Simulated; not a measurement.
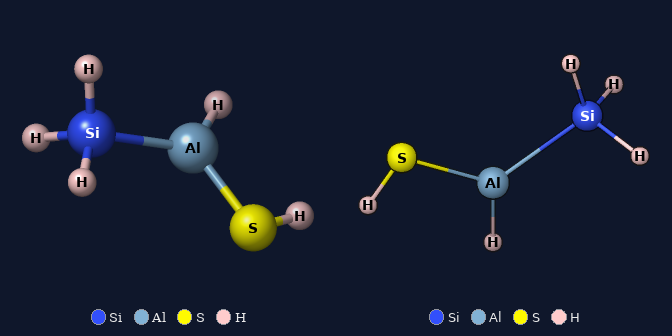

Two views of one molecule.

Computed geometry: PBE0-D4/def2-TZVP optimisation. No frequency run is at hand to confirm it as a minimum.

Description:

It has 8 atoms: 1 aluminium, 5 hydrogen, 1 sulfur and 1 silicon (AlH₅SSi). This geometry has Cs symmetry. Coordination: 1 Si tetrahedral; 1 Al trigonal planar; 1 S bent.

More results for the same structure follow; atom numbers are the same in all pictures, views and colours differ.

### Shape

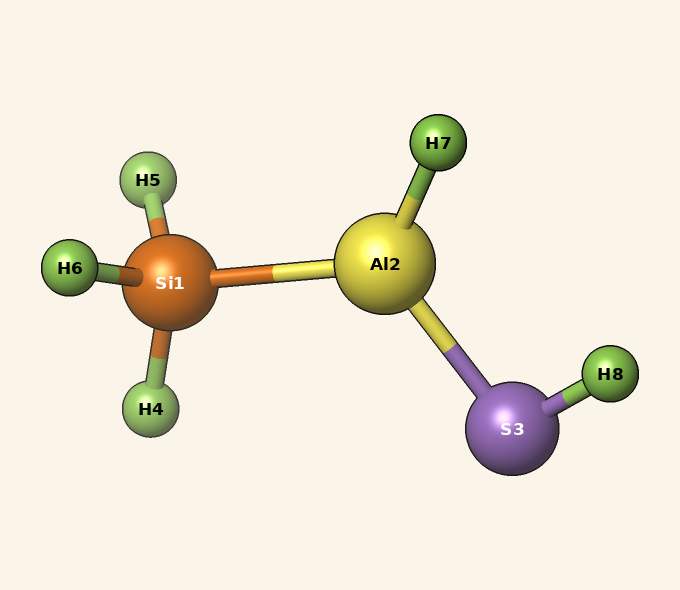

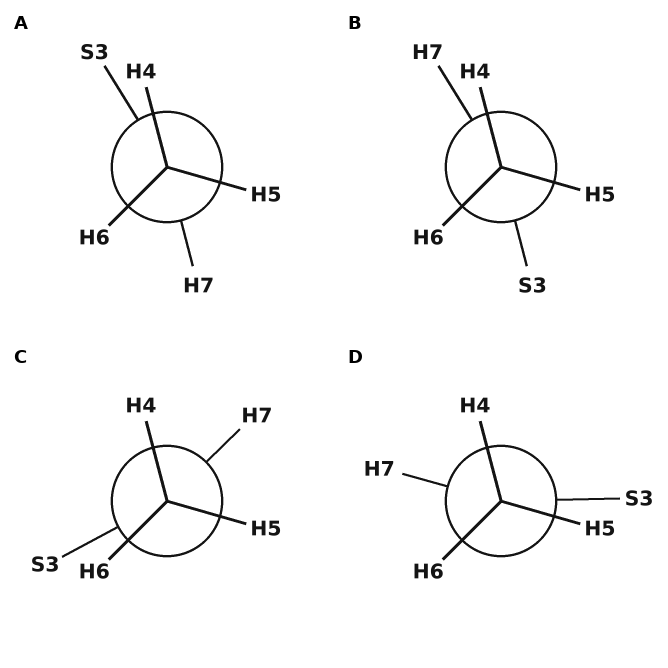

Distant atoms are faded towards the background colour. Bonds that would overlap in a projection are set slightly apart. No frequency run is at hand to confirm it as a minimum.

Question: Which Newman projection shows the view along Si1–Al2, with Si1 in front?

Answer: A. The torsion angle H4–Si1–Al2–S3 is 0°, synperiplanar (eclipsed).

### Electronic properties

No frequency run is at hand to confirm it as a minimum. Level of theory: RKS PBE0-D4/def2-TZVPP.

What does the calculation give?

- HOMO energy (Kohn–Sham orbital): −7.81 eV
- LUMO energy (Kohn–Sham orbital): −1.78 eV
- HOMO–LUMO gap: 6.03 eV
- dispersion correction: −13.1 kJ/mol

### Charges

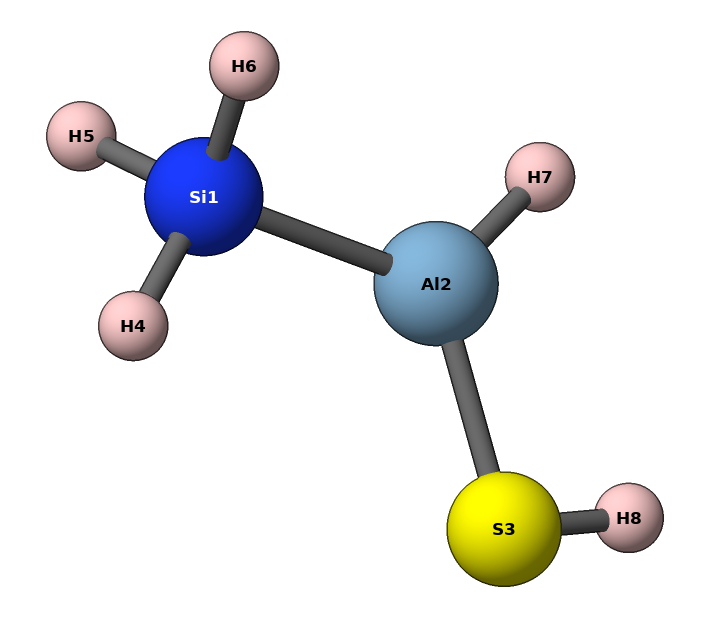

The questions are on Mulliken charges. No frequency run is at hand to confirm it as a minimum. Method: RKS PBE0-D4/def2-TZVP.

List the Mulliken charges.

```json
{"atom": "Si1", "value (e)": "−0.13"}
{"atom": "Al2", "value (e)": "0.40"}
{"atom": "S3", "value (e)": "−0.33"}
{"atom": "H4", "value (e)": "−0.01"}
{"atom": "H5", "value (e)": "−0.01"}
{"atom": "H6", "value (e)": "−0.01"}
{"atom": "H7", "value (e)": "−0.09"}
{"atom": "H8", "value (e)": "0.17"}
```

### Dipole moment

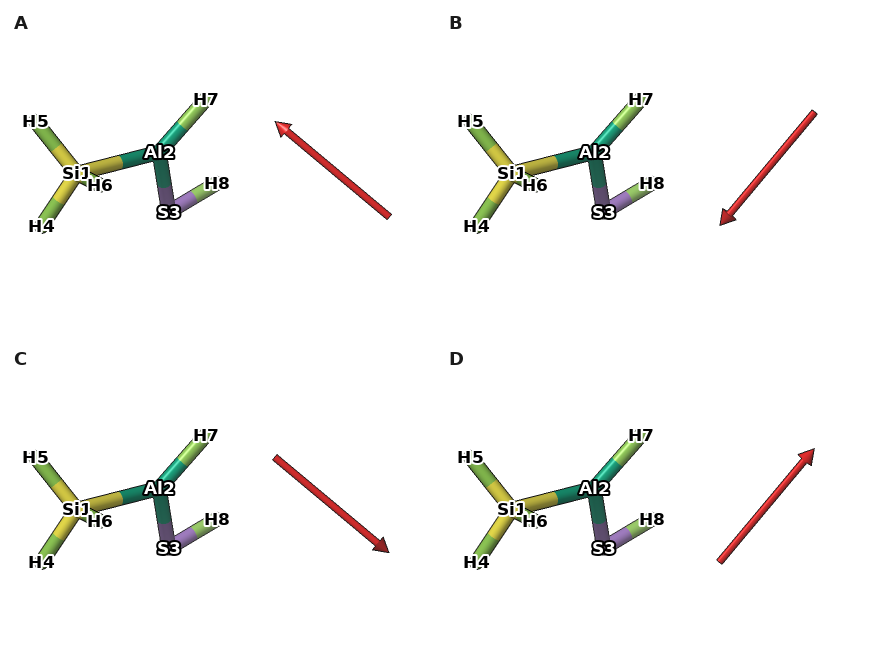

The same molecule four times, each with an arrow. No frequency run is at hand to confirm it as a minimum. Level of theory: RKS PBE0-D4/def2-TZVP.

Question: Which arrow points along the dipole moment, from the negative to the positive end?

Answer: D. The dipole moment is 0.98 D; it points from the side of H4 to the side of H7 (the outermost atoms at the two ends).

Mulliken values depend strongly on the basis set and can even reverse the polarity of a bond.

Wall time of the runs with 8 atoms in the input: PBE0-D4/def2-TZVPP, 3.2 s; PBE0-D4/def2-TZVP, 24 s. They ran on 2 threads of Arm Neoverse V1. Launch command: `dft run in.yaml --threads 2 --pin off --events-out ev --progress --plain --max-ram 4352MiB`. Each time covers all that its run computed. The hosts were shared, so the times are rough. The program was a development build.
